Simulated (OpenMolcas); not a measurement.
**Run report: CH5AsSi (charge +1), single-point calculation (part 1 of 2)**

CH5AsSi, charge +1, multiplicity 2, computed with HF/STO-3G, UHF (OpenMolcas 26.06).

The geometry is that of the parent species in another charge or spin state. The geometry comes from this level: PBE0-D4/def2-TZVP.

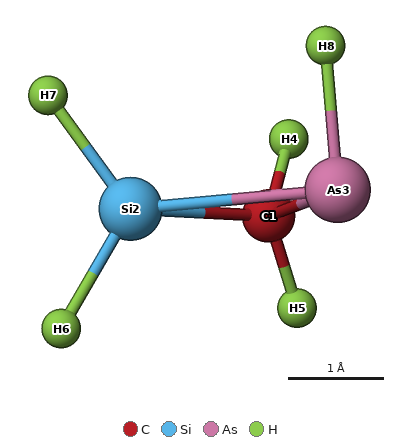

The input geometry (ball-and-stick view, seen at a tilt; atoms are numbered from 1 in the order of the input). Bond lengths as drawn: As–C 2.05 Å, As–H 1.53 Å, As–Si 2.32 Å, C–H 1.08 to 1.09 Å, C–Si 1.84 Å and H–Si 1.48 Å.

The input
```
* CH5AsSi Hartree-Fock
>>> EXPORT MOLCAS_PRINT=2

&GATEWAY
  BasLib
  $CurrDir
  Coord
  8
  bohr
  C     -1.45565603     0.03382610    -1.08848225
  Si     1.33754815     1.25307739     0.59658654
  As    -1.01686163    -2.12159552     2.09230477
  H     -1.26082527    -0.99021649    -2.85216364
  H     -3.19495996     1.11833992    -0.98700395
  H      1.09849780     3.73013040     1.87177373
  H      3.85655308     0.79803134    -0.52364311
  H      0.80955867    -3.92949650     0.78537018
  Basis
  STO-3G
  Group
  NoSym

&SEWARD

&SCF
  UHF
  Charge
  1
  Spin
  2
  Thresholds
  1e-10 1e-07 1e-07 1e-05
  PrOrbitals
  1 2
```

Machine: 1 thread of Intel Xeon @ 2.50GHz (Skylake/Cascade Lake), 160 GiB of memory available, shared host.

Run as:
```bash
export MOLCAS_MEM=1860
pymolcas job.inp > job.log
```

The program's output
```
--- Start Module: gateway ---

                                              &GATEWAY

                       available to each process: 1.9 GB of memory, 1 thread

 Basis Set     1 Label: C.STO-3G
 Basis set is read from library:.
 basistype.tbl is not found

 Basis Set     2 Label: SI.STO-3G
 Basis set is read from library:.
 basistype.tbl is not found

 Basis Set     3 Label: AS.STO-3G
 Basis set is read from library:.
 basistype.tbl is not found

 Basis Set     4 Label: H.STO-3G
 Basis set is read from library:.
 basistype.tbl is not found

++    Symmetry information:
      ---------------------

                    Character Table for C1

                             E
                    a        1  x, y, xy, Rz, z, xz, Ry, yz, Rx, I
--

++    Basis set information:
      ----------------------

      Basis set label: C.STO-3G.........

      Electronic valence basis set:
      ------------------
      Associated Effective Charge   6.000000 au
      Associated Actual Charge      6.000000 au
      Nuclear Model: Point charge

      Shell  nPrim  nBasis  Cartesian Spherical Contaminant
         s       6       2        X
         p       3       1        X

      Basis set label: SI.STO-3G.........

      Electronic valence basis set:
      ------------------
      Associated Effective Charge  14.000000 au
      Associated Actual Charge     14.000000 au
      Nuclear Model: Point charge

      Shell  nPrim  nBasis  Cartesian Spherical Contaminant
         s       9       3        X
         p       6       2        X

      Basis set label: AS.STO-3G.........

      Electronic valence basis set:
      ------------------
      Associated Effective Charge  33.000000 au
      Associated Actual Charge     33.000000 au
      Nuclear Model: Point charge

      Shell  nPrim  nBasis  Cartesian Spherical Contaminant
         s      12       4        X
         p       9       3        X
         d       3       1                 X

      Basis set label: H.STO-3G.........

      Electronic valence basis set:
      ------------------
      Associated Effective Charge   1.000000 au
      Associated Actual Charge      1.000000 au
      Nuclear Model: Point charge

      Shell  nPrim  nBasis  Cartesian Spherical Contaminant
         s       3       1        X
--

++    Molecular structure info:
      -------------------------

                    ************************************************
                    **** Cartesian Coordinates / bohr, angstrom ****
                    ************************************************

     Center  Label                x              y              z                     x              y              z
        1      C1              -1.455656       0.033826      -1.088482             -0.770300       0.017900      -0.576000
        2      SI2              1.337548       1.253077       0.596587              0.707800       0.663100       0.315700
        3      AS3             -1.016862      -2.121596       2.092305             -0.538100      -1.122700       1.107200
        4      H4              -1.260825      -0.990216      -2.852164             -0.667200      -0.524000      -1.509300
        5      H5              -3.194960       1.118340      -0.987004             -1.690700       0.591800      -0.522300
        6      H6               1.098498       3.730130       1.871774              0.581300       1.973900       0.990500
        7      H7               3.856553       0.798031      -0.523643              2.040800       0.422300      -0.277100
        8      H8               0.809559      -3.929496       0.785370              0.428400      -2.079400       0.415600

                    ***************************************
                    *    InterNuclear Distances / bohr    *
                    ***************************************

               1 C1            2 SI2           3 AS3           4 H4            5 H5            6 H6
    1 C1       0.000000
    2 SI2      3.482531        0.000000
    3 AS3      3.867272        4.378223        0.000000
    4 H4       2.048706        4.865983        5.078120        0.000000
    5 H5       2.052230        4.803076        4.972267        3.415510        0.000000
    6 H6       5.380472        2.796254        6.226241        7.082631        5.781681        0.000000
    7 H7       5.396538        2.794167        6.254404        5.899780        7.073976        4.684239
    8 H8       4.934617        5.212819        2.883122        5.114441        6.682674        7.741682

               7 H7            8 H8
    7 H7       0.000000
    8 H8       5.774704        0.000000

                    *******************************************
                    *    InterNuclear Distances / angstrom    *
                    *******************************************

               1 C1            2 SI2           3 AS3           4 H4            5 H5            6 H6
    1 C1       0.000000
    2 SI2      1.842876        0.000000
    3 AS3      2.046472        2.316856        0.000000
    4 H4       1.084128        2.574967        2.687225        0.000000
    5 H5       1.085993        2.541679        2.631210        1.807410        0.000000
    6 H6       2.847223        1.479714        3.294785        3.747967        3.059534        0.000000
    7 H7       2.855725        1.478609        3.309688        3.122029        3.743387        2.478793
    8 H8       2.611287        2.758505        1.525683        2.706446        3.536319        4.096722

               7 H7            8 H8
    7 H7       0.000000
    8 H8       3.055842        0.000000

                    **************************************
                    *    Valence Bond Angles / degree    *
                    **************************************
                          Atom centers                 Phi
                      4 H4       1 C1       5 H5       112.79
                      6 H6       2 SI2      7 H7       113.84
--

            Nuclear Potential Energy            245.56789195 au

--- Stop Module: gateway /rc=_RC_ALL_IS_WELL_ ---

--- Start Module: seward ---

                                              &SEWARD

                       available to each process: 1.9 GB of memory, 1 thread

               SEWARD will generate:
                  Multipole Moment integrals up to order  2
                  Kinetic Energy integrals
                  Nuclear Attraction integrals (point charge)
                  One-Electron Hamiltonian integrals
                  Velocity integrals
                  Orbital angular momentum around ( -0.4578  -1.0235   1.3229 )
                  Velocity quadrupole around ( -0.4578  -1.0235   1.3229 )
                  Two-Electron Repulsion integrals

                   Integrals are discarded if absolute value <: 1.00E-14
                   Integral cutoff threshold is set to       <: 1.00E-16

            Nuclear Potential Energy            245.56789195 au

      Basis set specifications :
      Symmetry species         a
      Basis functions           37

--- Stop Module: seward /rc=_RC_ALL_IS_WELL_ ---
--- Module seward spent 1 second ---

--- Start Module: scf ---

                                                &SCF

                       available to each process: 1.9 GB of memory, 1 thread

++    Input section:
      --------------

      Header of the integral files:

      Cartesian coordinates in angstrom:
      -----------------------------------------------------
      No.  Label        X            Y            Z
      -----------------------------------------------------
       1   C1        -0.77030000   0.01790000  -0.57600000
       2   SI2        0.70780000   0.66310000   0.31570000
       3   AS3       -0.53810000  -1.12270000   1.10720000
       4   H4        -0.66720000  -0.52400000  -1.50930000
       5   H5        -1.69070000   0.59180000  -0.52230000
       6   H6         0.58130000   1.97390000   0.99050000
       7   H7         2.04080000   0.42230000  -0.27710000
       8   H8         0.42840000  -2.07940000   0.41560000
      -----------------------------------------------------
      Nuclear repulsion energy =  245.56789195
--

++    Orbital specifications:
      -----------------------

      Symmetry species               1
                                     a
      Frozen orbitals                0
      Start temperature = 0.500
      End temperature   = 0.010
      Temperature Factor= 0.460
      Deleted orbitals               0
      Total number of orbitals      37
      Number of basis functions     37
--

      Molecular charge                           1.000

++    Optimization specifications:
      ----------------------------

      SCF Algorithm: Conventional USCF
      D(i)-D(i-1) density differences are used
      Number of density matrices in core                 5
      Maximum number of NDDO SCF iterations            400
      Maximum number of HF SCF iterations              400
      Threshold for SCF energy change             1.00E-10
      Threshold for density matrix                1.00E-07
      Threshold for Fock matrix                   1.00E-07
      Threshold for linear dependence             1.00E-09
      Threshold at which DIIS is turned on        1.50E-01
      Maximum depth in the DIIS procedure                5
      Maximum depth in the BFGS Hessian update          30
      Threshold at which QNR/C2DIIS is turned on  7.50E-02
      Threshold for Norm(delta) (QNR/C2DIIS)      1.00E-05
      All orbitals punched on: UHFORB
--

      Input vectors read from INPORB
      Orbital file label: *Guess orbitals

++ Convergence information
                               UHF SCF        iterations: Energy and convergence statistics

Iter     Tot. SCF        One-elec.       Two-elec.     Energy      Max Dij or  Max Fij      DNorm      TNorm      AccCon     Time
         Energy          Energy          Energy        Change      Delta Norm                                                in Sec.

 The total and one-electron energies are shifted by a value of      2000. a.u.

   1  -528.858916763 -2005.956702122  1231.529893410   0.00E+00    7.31E-02*   5.75E+00*    1.29E+01   2.89E+02   None         0.
   2  -532.266639477 -2034.452269303  1256.617737879  -3.41E+00*   3.22E-01*   2.78E-01*    5.40E+00   2.93E+02   EDIIS        0.
   3  -533.919670567 -2019.063432786  1239.575870271  -1.65E+00*   5.70E-01*   4.45E-01*    3.70E+00   2.90E+02   EDIIS        0.
   4  -534.475026169 -2029.383662538  1249.340744421  -5.55E-01*   3.86E-01*   2.20E-01*    3.26E+00   2.92E+02   EDIIS        0.
   5  -534.820427836 -2023.541910558  1243.153590774  -3.45E-01*   3.27E-01*   1.83E-01*    2.33E+00   2.91E+02   EDIIS        0.
   6  -534.920189533 -2025.861040683  1245.372959203  -9.98E-02*   2.31E-01*   1.32E-01*    1.56E+00   2.91E+02   EDIIS        0.
   7  -534.947272113 -2024.967847123  1244.452683063  -2.71E-02*   9.32E-02*   4.47E-02*    8.39E-01   2.91E+02   EDIIS        0.
   8  -534.955892698 -2025.363024975  1244.839240329  -8.62E-03*   7.97E-02*   3.09E-02*    4.72E-01   2.91E+02   EDIIS        0.

       Fermi aufbau procedure completed!
      nOcc(alpha)=   29
      nOcc(beta) =   28

   9  -534.958495603 -2025.183031567  1244.656644016  -2.60E-03*   2.88E-02*   1.01E-02*    2.40E-01   2.91E+02   c2DIIS       0.
  10  -534.959437414 -2025.238037317  1244.710707955  -9.42E-04*   3.87E-02*   4.28E-03*    6.97E-02   2.91E+02   QNRc2DIIS    0.
  11  -534.959730793 -2025.235328247  1244.707705506  -2.93E-04*   1.96E-01*   3.85E-03*    5.43E-02   2.91E+02   QNRc2DIIS    0.
  12  -534.960394756 -2025.217189980  1244.688903275  -6.64E-04*   1.95E-02*   3.27E-03*    2.76E-01   2.91E+02   QNRc2DIIS    0.
  13  -534.960499278 -2025.205799316  1244.677408090  -1.05E-04*   9.93E-02*   2.40E-03*    3.14E-02   2.91E+02   QNRc2DIIS    0.
  14  -534.960698410 -2025.171401258  1244.642810900  -1.99E-04*   1.16E-02*   7.94E-04*    1.53E-01   2.91E+02   QNRc2DIIS    0.
  15  -534.960714304 -2025.167155109  1244.638548857  -1.59E-05*   1.95E-02*   7.99E-04*    1.83E-02   2.91E+02   QNRc2DIIS    0.
  16  -534.960729346 -2025.165785811  1244.637164518  -1.50E-05*   9.43E-03*   3.12E-04*    3.16E-02   2.91E+02   QNRc2DIIS    0.
  17  -534.960731607 -2025.163374012  1244.634750458  -2.26E-06*   4.65E-03*   2.25E-04*    1.39E-02   2.91E+02   QNRc2DIIS    0.
  18  -534.960732763 -2025.161504007  1244.632879296  -1.16E-06*   3.77E-03*   1.30E-04*    6.97E-03   2.91E+02   QNRc2DIIS    0.
  19  -534.960733429 -2025.159649157  1244.631023781  -6.65E-07*   1.60E-03*   8.54E-05*    5.97E-03   2.91E+02   QNRc2DIIS    0.
  20  -534.960733571 -2025.159007513  1244.630381994  -1.42E-07*   1.73E-03*   7.72E-05*    2.59E-03   2.91E+02   QNRc2DIIS    0.
  21  -534.960733707 -2025.158778787  1244.630153132  -1.36E-07*   2.08E-04*   1.25E-05*    2.91E-03   2.91E+02   QNRc2DIIS    0.
  22  -534.960733712 -2025.158763791  1244.630138132  -5.26E-09*   2.22E-04*   8.37E-06*    3.44E-04   2.91E+02   QNRc2DIIS    0.
  23  -534.960733715 -2025.158741826  1244.630116163  -3.23E-09*   4.33E-05*   2.33E-06*    3.73E-04   2.91E+02   QNRc2DIIS    0.
  24  -534.960733715 -2025.158746174  1244.630120511  -1.54E-10*   5.12E-06    5.64E-07*    7.23E-05   2.91E+02   QNRc2DIIS    0.
  25  -534.960733715 -2025.158745544  1244.630119881  -5.91E-12    4.78E-06    2.21E-07*    8.74E-06   2.91E+02   QNRc2DIIS    0.
  26  -534.960733715 -2025.158744460  1244.630118797  -2.73E-12    1.19E-06    6.31E-08     8.30E-06   2.91E+02   QNRc2DIIS    0.

       Convergence after  26 Iterations
--

 *****************************************************************************************************************************
 *                                             SCF/KS-DFT Program, Final results                                             *
 *                                                       Final Results                                                       *
 *****************************************************************************************************************************

::    Total SCF energy                              -2534.9607337152
      One-electron energy                           -4025.1587444601
      Two-electron energy                            1244.6301187971
      Nuclear repulsion energy                        245.5678919479
      Kinetic energy (interpolated)                  2530.4669592308
      Virial theorem                                    1.0017758677
      Total spin, S(S+1)                                0.7731709221
      Total spin, S                                     0.5115191160
      Max non-diagonal density matrix element           0.0000006134
      Max non-diagonal Fock matrix element              0.0000000707

      All orbitals with orbital energies smaller than  E(LUMO)+0.5 are printed

++    Molecular orbitals:
      -------------------

      Title: UHF orbitals (alpha)

      Molecular orbitals for symmetry species 1: a

      Basis set list:
        1 C1     1s                 11 SI2    2py                21 AS3    2px                31 AS3    3d1+
        2 C1     1s                 12 SI2    2py                22 AS3    2py                32 AS3    3d2+
        3 C1     2px                13 SI2    2pz                23 AS3    2py                33 H4     1s
        4 C1     2py                14 SI2    2pz                24 AS3    2py                34 H5     1s
        5 C1     2pz                15 AS3    1s                 25 AS3    2pz                35 H6     1s
        6 SI2    1s                 16 AS3    1s                 26 AS3    2pz                36 H7     1s
        7 SI2    1s                 17 AS3    1s                 27 AS3    2pz                37 H8     1s
        8 SI2    1s                 18 AS3    1s                 28 AS3    3d2-
        9 SI2    2px                19 AS3    2px                29 AS3    3d1-
       10 SI2    2px                20 AS3    2px                30 AS3    3d0

  Index Energy  Occupation Coefficients ...

    1 -427.8684    1.0000         15 AS3    1s     ( 0.994),

    2  -68.2811    1.0000          6 SI2    1s     ( 0.994),

    3  -54.7412    1.0000         16 AS3    1s     ( 1.060),

    4  -49.6411    1.0000         19 AS3    2px    ( 0.798),    22 AS3    2py    ( 0.531),

    5  -49.6386    1.0000         19 AS3    2px    ( 0.589),    22 AS3    2py    (-0.682),    25 AS3    2pz    ( 0.416),

    6  -49.6378    1.0000         22 AS3    2py    ( 0.487),    25 AS3    2pz    ( 0.863),

    7  -11.2334    1.0000          1 C1     1s     ( 0.992),

    8   -7.6070    1.0000         17 AS3    1s     ( 1.063),

    9   -6.2604    1.0000          7 SI2    1s     ( 1.038),

   10   -5.5520    1.0000         20 AS3    2px    ( 0.769),    23 AS3    2py    ( 0.638),

   11   -5.5418    1.0000         20 AS3    2px    ( 0.707),    23 AS3    2py    (-0.763),

   12   -5.5368    1.0000         26 AS3    2pz    ( 0.986),

   13   -4.2902    1.0000         11 SI2    2py    (-0.659),    13 SI2    2pz    ( 0.719),

   14   -4.2835    1.0000          9 SI2    2px    ( 0.708),    11 SI2    2py    ( 0.467),    13 SI2    2pz    ( 0.481),
```

Timing: the OpenMolcas run behind this (8 atoms in its input) took 3.3 s (wall time) on one thread of Intel Xeon Platinum 8259CL (Skylake/Cascade Lake). The machine was shared with other jobs.
